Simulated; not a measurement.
# Mn₂Pd: single-point calculation

- system: Mn₂Pd (3 atoms in the cell)
- method: DFT, PBE, plane waves, PAW, spin-polarised

The structure was made by swapping elements on the sites of another compound; it need not be a known phase. Figures and captions count atoms from 1; the log counts them from 0 in places.

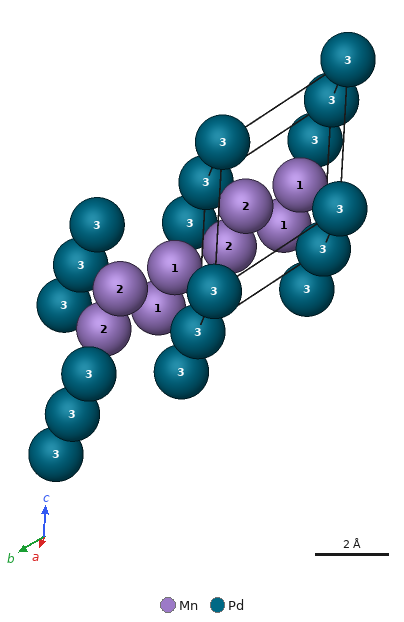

*The structure as given in the input (spheres-only view of the cell of the calculation, repeated 2 × 2 × 1, seen at an oblique angle; atoms are numbered from 1 in the order of the input).*

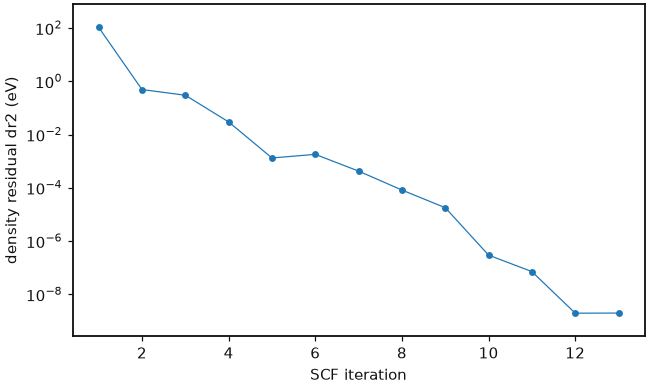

*Convergence of the self-consistent field: density residual dr2 against the SCF iteration.*

The residual falls almost steadily, with no more than small rises.

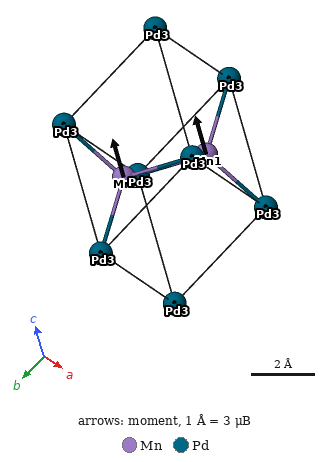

*Magnetic moments of the sites as black arrows (ball-and-stick view of the cell of the calculation, seen at an oblique angle; atoms are numbered from 1 in the order of the input); small moments hardly show. The run is collinear, so the axis drawn is arbitrary.*

Site moments: Mn1, Mn2 (3.89 μB); Pd3 (0.37 μB). They are counted near the atoms and needn't add up to the moment of the cell.

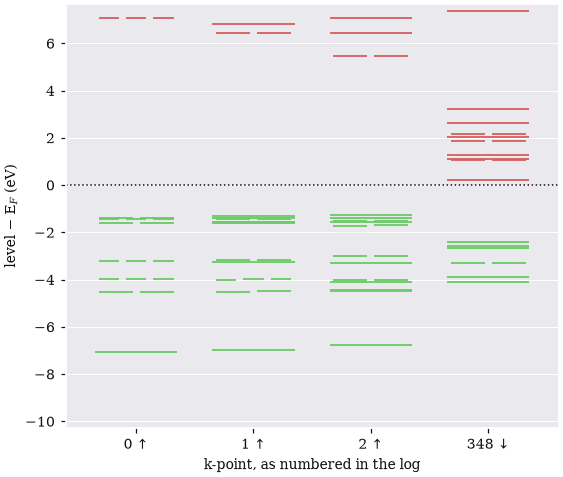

*Kohn–Sham levels near the Fermi level (dotted) at the few k-points that the log prints; levels within 0.02 eV of each other stand side by side.*

The system is metallic on the full mesh.

The input and output of the run follow.

Input file
```yaml
crystal:
  lattice:
    - [-2.1388639802, 2.1388639802, 3.0246296648]
    - [2.1388639802, -2.1388639802, 3.0246296648]
    - [2.1388639802, 2.1388639802, -3.0246296648]
  atoms:
    - { symbol: Mn, position: [0.75, 0.25, 0.5], spin: 4.29 }
    - { symbol: Mn, position: [0.25, 0.75, 0.5], spin: 4.29 }
    - { symbol: Pd, position: [0.0, 0.0, 0.0], spin: 0.4 }
basis:
  ecutwfc: 420
kpoints:
  mp_grid: { grid: [16, 16, 16] }
hamiltonian:
  xc: pbe
scf:
  occupations: { method: gaussian, width: 0.1 }
  convergence: { dr2_threshold: 1.0e-08 }
output:
  forces: true
  eigenvalues: true
  stress: true
magnetization:
  spin_polarized: true
```

Run as:
```bash
dft run input.yaml --threads 1 --pin off --max-ram 2560MiB --backend cpu --events-out ev --progress --plain --runs-dir out
```

Log
```
Warning: output.stress: scf.convergence.dr2_threshold = 1e-8 eV is looser than the 3e-10 eV advised for a printed stress (1e-10 eV for each atom of the cell: 3). What an SCF threshold leaves in a stress goes as its square root, and in the free energy as the threshold itself, and one threshold admits the most on a small cell: of the crystals measured, under no hybrid functional and no lock of the moments, on runs that ended without the residual-converged pass, on stresses that held no estimate of that error, the worst erred by over 100 MPa in a component at 1e-7 eV an atom and by under 5 at 1e-10. Set scf.convergence.dr2_threshold to 3e-10 eV or tighter. The threshold is an SCF's pass mark: one that does not reach it within its budget of iterations ends unconverged, or closes short of it on a stop that the run arms, and scf.convergence.dr2_threshold's page says what that costs each kind of run
Engine: dft, aarch64-unknown-linux-gnu
Pseudopotentials: kind: paw
Pseudopotential: Mn, paw, valence charge 15, recommended cutoff 420 eV (normal), Mn.paw
Pseudopotential: Pd, paw, valence charge 18, recommended cutoff 420 eV (normal), Pd.paw
Functional definition: PBE
  parameter kappa = 0.804
  parameter beta = 0.06672455060314922
  exchange = pbe_x(kappa = kappa, mu = beta*pi^2/3)
  correlation = pbe_c(beta = beta)
Crystal: 3 atoms, lattice volume = 55.348 Å³
Basis set: ecut = 420 eV, 1067 PW (Γ), exchange–correlation on 60×60×60 points (8 copies of the dense FFT grid, shifted against one another)
Bands: 35, of which v1, the nominal top of the filled ones, is band 24 counted from 1 (23 counted from 0)
Symmetry: 16 space group operations
Space group: I4/mmm (ITA 139), of the structure as read, at distance tolerance 3.8e-5 Å
Magnetic group: BNS 139.531 (UNI 1191), of the structure as read, at distance tolerance 3.8e-5 Å
k-points: 349 of 4096
Non-local potential: Mn, projectors of the file, l = 0: 3, l = 1: 2, l = 2: 3, l = 3: 1
Non-local potential: Pd, projectors of the file, l = 0: 2, l = 1: 2, l = 2: 2, l = 3: 1
PAW form: soft (Blöchl's): semilocal exchange-correlation on the pseudo side does not see the compensation charge
PAW one-centre angular grid: Mn, 590 points (default); XC on 64 Gauss nodes
PAW one-centre angular grid: Pd, 590 points (default); XC on 64 Gauss nodes
Initial density: superposition of atomic densities (chi_scale 0.1, normalization cell, long waves kept (reshape's long-wave potential 0.00 eV rms))
Starting moments: Σ|m| = 8.98 μB on 3 of 3 sites
Initial wavefunctions: pseudopotential atomic-orbital guess
Functional: x = pbe(κ = 0.804, μ = 0.2195149727645171), c = pbe(β = 0.06672455060314922)
SCF iter   1: F=—  HF=-14775.274842 eV  |F-HF|=—  |Δ(HF+E_count)|=         —  Δρ=1.94e-1 (↑1.74e-1 ↓1.94e-1)  dr2=1.06e2  dr2_m=1.89e0  M=5.884 μB ∫|m|=6.438 μB  β_m=0.30  ethr=3.10e-3  ⟨swp⟩=5.3  Hψ=82183  notcnv=0
Mixer restart at iter 1: flushing history
preconditioner: auto → Kerker (q_TF=auto, 2.664 Å⁻¹)  [metal: Δε(μ)=0.003 eV  Ē_g=6.790 eV  σ=0.100 eV  W_gap=0.01  n_scr=14 (ndim 8)  ℏωp=24.5 eV  f_vac=0.014  D(μ)=5.98/eV (n_scr^D=64)]
spin=Collinear: Kerker preconditioning applied to the charge; magnetization (m = ρ↑ − ρ↓) channel mixes plain (no charge-response kernel on spin).
SCF iter   2: F=—  HF=-14769.318238 eV  |F-HF|=—  |Δ(HF+E_count)|=    5.96e0  Δρ=2.85e-2 (↑2.85e-2 ↓2.53e-2)  dr2=4.89e-1  dr2_m=1.49e-1  M=8.510 μB ∫|m|=8.557 μB  β_m=0.30  ethr=3.10e-3  ⟨swp⟩=3.4  Hψ=58327  notcnv=0  defer=2057
SCF iter   3: F=—  HF=-14769.282370 eV  |F-HF|=—  |Δ(HF+E_count)|=   3.59e-2  Δρ=2.22e-2 (↑2.22e-2 ↓1.81e-2)  dr2=2.99e-1  dr2_m=8.99e-2  M=8.524 μB ∫|m|=8.583 μB  β_m=0.65  ethr=1.02e-3  ⟨swp⟩=2.1  Hψ=35498  notcnv=0  defer=2014
SCF iter   4: F=—  HF=-14769.275554 eV  |F-HF|=—  |Δ(HF+E_count)|=         —  Δρ=7.76e-3 (↑7.76e-3 ↓2.71e-3)  dr2=2.98e-2  dr2_m=3.83e-3  M=8.537 μB ∫|m|=8.631 μB  β_m=0.65  ethr=6.23e-4  ⟨swp⟩=2.2  Hψ=47805  notcnv=0  defer=2015
Mixer restart at iter 4: flushing history
SCF iter   5: F=—  HF=-14769.278374 eV  |F-HF|=—  |Δ(HF+E_count)|=   2.82e-3  Δρ=1.82e-3 (↑1.82e-3 ↓1.20e-3)  dr2=1.32e-3  dr2_m=8.87e-4  M=8.562 μB ∫|m|=8.660 μB  β_m=0.60  ethr=6.21e-5  ⟨swp⟩=2.0  Hψ=45327  notcnv=0  defer=2013
SCF iter   6: F=—  HF=-14769.277646 eV  |F-HF|=—  |Δ(HF+E_count)|=   7.28e-4  Δρ=1.23e-3 (↑7.83e-4 ↓1.23e-3)  dr2=1.80e-3  dr2_m=5.22e-5  M=8.561 μB ∫|m|=8.659 μB  β_m=0.80  ethr=2.74e-6  ⟨swp⟩=2.0  Hψ=42556  notcnv=0  defer=2013
SCF iter   7: F=—  HF=-14769.278459 eV  |F-HF|=—  |Δ(HF+E_count)|=   8.13e-4  Δρ=7.15e-4 (↑7.15e-4 ↓3.79e-4)  dr2=4.24e-4  dr2_m=3.73e-5  M=8.568 μB ∫|m|=8.666 μB  β_m=0.74  ethr=2.74e-6  ⟨swp⟩=2.5  Hψ=39937  notcnv=0  defer=2013
SCF iter   8: F=—  HF=-14769.278341 eV  |F-HF|=—  |Δ(HF+E_count)|=   1.18e-4  Δρ=2.97e-4 (↑2.97e-4 ↓1.20e-4)  dr2=8.24e-5  dr2_m=6.14e-6  M=8.568 μB ∫|m|=8.666 μB  β_m=0.87  ethr=8.82e-7  ⟨swp⟩=2.0  Hψ=38167  notcnv=0  defer=2013
SCF iter   9: F=—  HF=-14769.278334 eV  |F-HF|=—  |Δ(HF+E_count)|=   6.42e-6  Δρ=7.69e-5 (↑5.85e-5 ↓7.69e-5)  dr2=1.79e-5  dr2_m=1.04e-7  M=8.567 μB ∫|m|=8.665 μB  β_m=0.93  ethr=1.72e-7  ⟨swp⟩=2.0  Hψ=30296  notcnv=0  defer=2013
SCF iter  10: F=—  HF=-14769.278337 eV  |F-HF|=—  |Δ(HF+E_count)|=   3.01e-6  Δρ=1.14e-5 (↑1.14e-5 ↓1.13e-5)  dr2=2.97e-7  dr2_m=1.96e-8  M=8.567 μB ∫|m|=8.665 μB  β_m=0.97  ethr=3.73e-8  ⟨swp⟩=2.0  Hψ=32439  notcnv=0  defer=2013
SCF iter  11: F=—  HF=-14769.278338 eV  |F-HF|=—  |Δ(HF+E_count)|=   2.63e-7  Δρ=7.26e-6 (↑4.29e-6 ↓7.26e-6)  dr2=7.14e-8  dr2_m=3.82e-9  M=8.567 μB ∫|m|=8.665 μB  β_m=0.98  ethr=6.19e-10  ⟨swp⟩=2.0  Hψ=31082  notcnv=0  defer=2013
SCF iter  12: F=—  HF=-14769.278338 eV  |F-HF|=—  |Δ(HF+E_count)|=   2.99e-8  Δρ=1.59e-6 (↑1.59e-6 ↓9.46e-7)  dr2=1.96e-9  dr2_m=1.69e-10  M=8.567 μB ∫|m|=8.665 μB  β_m=0.99  ethr=1.49e-10  ⟨swp⟩=2.0  Hψ=32758  notcnv=0  defer=2013
SCF iter  13: F=-14769.278338 eV  HF=-14769.278338 eV  |F-HF|=1.71e-9  |Δ(HF+E_count)|=   1.33e-9  Δρ=1.06e-6 (↑5.37e-7 ↓1.06e-6)  dr2=1.98e-9  dr2_m=5.48e-11  M=8.567 μB ∫|m|=8.665 μB  ethr=4.08e-12  ⟨swp⟩=8.2  Hψ=93826  notcnv=0
SCF 1 converged in 13 iterations: F = -14769.278338 eV  dr2 = 1.98e-9
  greatest PAW one-centre occupation: 1.002 electrons in one spin orbital (limit 2), on the Mn atom at site 1 (counted from 0), in its partial waves of l = 1
WARN: an SCF from ferrimagnetic starting moments (-4.29, 4.29, 0.40 Bohr magnetons, atom by atom) was not made, by what the run has read of turns of its moments that order reads lower: the deck asks for what bars it, or types moments that do (magnetization.spin_polarized, in the input reference, names some of the keys), or the run goes by scf.lower_state_search: light, the default, which as a rule tries one only behind a close that has lost an order of both signs, or on which an open d or half-filled 4f shell of a PAW file has lost a moment that was set nearer to Hund's than to what is left; or, under a Hubbard U, one that names an f shell that the input leaves bare beside given moments, or a larger moment for a shell of low spin that is given one. standard, with a start from the atoms, tries one behind each close (in a relaxation, ahead of its steps or at their end). To set out from that order, type those moments (crystal.atoms[].spin; where shells were raised to Hund's moment, beside crystal.symmetry.detect: false) under scf.lower_state_search: light. The bands of the close that named these starting moments, or of the one ahead of a search that led to it (under cold or Methfessel-Paxton smearing those of the Gaussian ahead of it) read a cost of -108.14 meV for the turn to them, carried on from a small turn (-108.14 by the pairs of d shells alone)
SCF converged after 13 iterations
Magnetization: 8.5672 μB (28.2836 up, 19.7164 down)
Absolute magnetization: 8.6658 μB (∫|ρ↑−ρ↓|, with the PAW one-centre terms)
Spin contamination: 0.1569 ħ² per cell (⟨S²⟩ above its minimum at these occupations)
Per-site moments (μB) at R_I (Å): [(3.891110469417309, 1.0805480827053402), (3.891110469417309, 1.0805480827053402), (0.3677997573491463, 1.0805480827053402)]
Free energy (F): -14769.278338 eV
Harris-Foulkes:  -14769.278338 eV  (|F-HF|=1.71e-9)
Internal energy: -14769.264255 eV  (E = F + TS)
E sigma→0 (E₀):  -14769.271296 eV
Entropy (-TS):   -0.014083 eV (-4.694 meV/atom)
Fermi energy:    12.652134 eV
--- Per-component energies (eV) ---
  E_band       = -824.439193
  E_kinetic    = 1113.325553
  E_local      = -6802.584098  (includes V_loc(G=0)·N_el)
  E_nonlocal   = 715.408601
  E_hartree    = 2793.759021
  E_xc         = -391.134467
  E_vxc        = -495.924729  (∫ρ·V_xc dr)
  E_paw        = -6360.162152  (= ΣΔE_a)
  E_vpaw       = -942.184106  (= ΣTr[D̂ρ^β])
  E_aug_tail   = 0.000194  (compensation charges beyond the density's cutoff)
  E_ewald      = -5837.876907
  E_smearing   = -0.014083  (= −TS)
  E_closure    = -0.000000  (closes the sum)
  Σ components = -14769.278338   (vs F -14769.278338, Δ=0.00e0)
--- Forces (eV/Å), atoms counted from 1 ---
  atom   1  Mn     0.00000000    -0.00000000     0.00000000
  atom   2  Mn     0.00000000    -0.00000000     0.00000000
  atom   3  Pd    -0.00000000     0.00000000    -0.00000000
  max |Σ_I F_I| component: 3.47e-17 eV/Å
--- Stress (GPa, compression-positive) ---
        0.003428       0.000000      -0.000000
        0.000000       0.003428      -0.000000
        0.000000      -0.000000       0.004834
  P = ⅓ Tr σ = 0.0039 GPa (0.039 kbar)
--- Band table (eV; the first three rows and the last of 698) ---
  k-point 0 ↑: bands = ["-72.3111", "-68.5400", "-68.5297", "-38.0537", "-38.0537", "-38.0537", "-37.3005", "-37.3005", "-37.3005", "-37.2466", "-37.2466", "-37.2466", "5.5939", "8.1252", "8.1253", "8.6756", "8.6757", "8.6757", "9.4330", "9.4330", "9.4331", "11.0649", "11.0651", "11.2319", "11.2319", "11.2319", "11.2547", "11.2548", "19.7267", "19.7272", "19.7272", "21.1611", "21.1612", "21.1614", "21.1895"]
  k-point 1 ↑: bands = ["-72.3110", "-68.5399", "-68.5299", "-38.0542", "-38.0542", "-38.0532", "-37.2998", "-37.2998", "-37.2987", "-37.2490", "-37.2468", "-37.2467", "5.6644", "8.1370", "8.1521", "8.6491", "8.6640", "8.6641", "9.4071", "9.4878", "9.4880", "11.0363", "11.0757", "11.0971", "11.2049", "11.2049", "11.2537", "11.3460", "19.0979", "19.0983", "19.4717", "20.6408", "21.4538", "21.6351", "21.8204"]
  k-point 2 ↑: bands = ["-72.3110", "-68.5396", "-68.5302", "-38.0557", "-38.0556", "-38.0519", "-37.2979", "-37.2979", "-37.2936", "-37.2556", "-37.2472", "-37.2472", "5.8735", "8.1657", "8.2317", "8.5681", "8.6395", "8.6396", "9.3413", "9.6394", "9.6396", "10.9379", "10.9514", "11.1055", "11.1309", "11.1309", "11.2506", "11.3906", "18.1028", "18.1032", "19.0728", "19.7381", "20.5333", "22.5700", "22.5719"]
  k-point 348 ↓: bands = ["-71.9646", "-64.2687", "-64.2645", "-37.6989", "-37.6989", "-37.6946", "-33.1282", "-33.1160", "-33.1160", "-33.0667", "-33.0667", "-33.0618", "8.5360", "8.7562", "9.3725", "9.3725", "9.9873", "10.0688", "10.2322", "12.8688", "13.7221", "13.7221", "13.7511", "13.9382", "14.5393", "14.5393", "14.6941", "14.8128", "14.8128", "15.2889", "15.8677", "20.0138", "20.5315", "28.7140", "28.7140"]
```

Results in brief

```tsv
quantity	value
outcome	converged
space group (tolerance 0.01 Å)	Fm-3m (225)
electrons treated	48
free energy	−14769.2783 eV
Fermi energy	12.652 eV
gap on the k-point mesh	none (metallic)
net moment of the cell	8.57 μB
integrated absolute moment	8.67 μB
pressure	0.00 GPa
largest force (length of the vector)	under 0.001 eV/Å
hardware	1 thread of Arm Neoverse V1, 112 GiB of memory available, shared host
wall time	1.9 min
peak memory	1.1 GiB
```

Remarks

Settings chosen away from the usual ones: scf.convergence.dr2_threshold set to 1e-08. The electronic state found may not be the lowest one. Warnings of the run: another magnetic order may lie lower; the SCF threshold is looser than advised for the printed stress.
